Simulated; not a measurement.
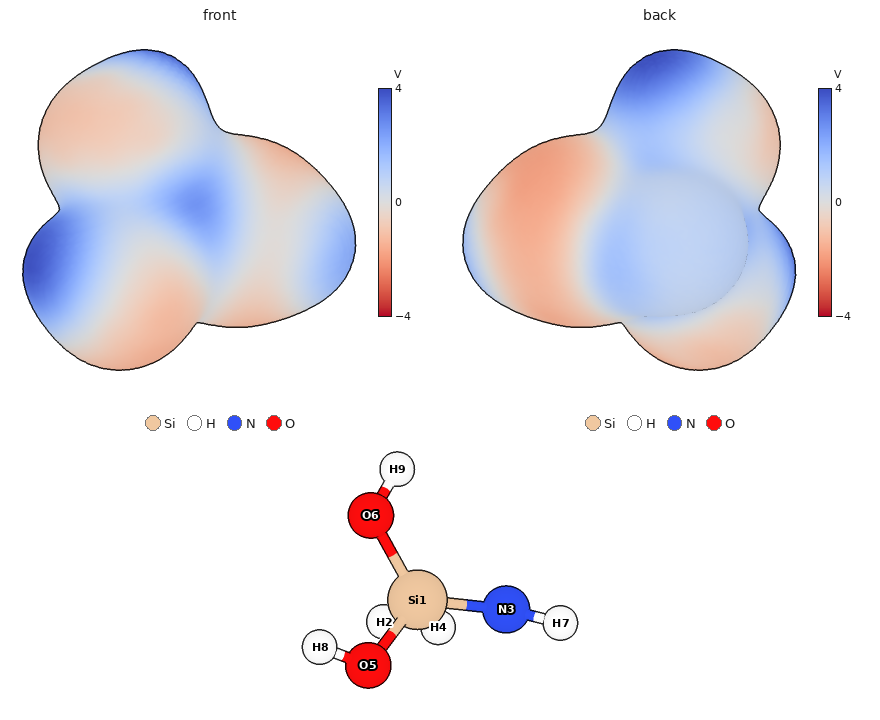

H4NO2Si···H. The electrostatic potential painted on the density surface at 0.004 e/bohr³, seen from the front and from behind; the colour scale runs from red (negative) to blue (positive). The bare structure is drawn below in the same view.

A transition-state structure; geometry: PBE0-D4/def2-TZVP.

All numbers below come from RKS PBE0-D4/def2-TZVPP.

```xyz
9

Si    0.1640   -0.1055    0.0383
H    -1.4248   -0.0070   -0.7264
N     0.4878    1.2799   -0.6972
H    -0.9135    0.6781   -1.0360
O     0.6442   -1.5825   -0.4248
O    -0.2861   -0.2765    1.5951
H     1.3149    1.7612   -1.0021
H     0.5039   -2.2931    0.2058
H    -0.4905    0.5454    2.0472
```

Describe the electrostatic potential map.

Answer. The most negative region (about −1.8 V, or −42 kcal/mol for a unit charge) lies over N3, the most positive (about +3.8 V, or +88 kcal/mol for a unit charge) over H8 and H9. N3 is a likely acceptor of a hydrogen bond.

Cost: the PBE0-D4/def2-TZVPP run behind this (9 atoms in its input) needed 5 s of wall time on 4 threads of Intel Xeon at 2.5 GHz. Command: `dft run in.yaml --threads 4 --pin off --events-out ev --progress --plain --max-ram 9574MiB`. The host was shared, and the program was a development build.
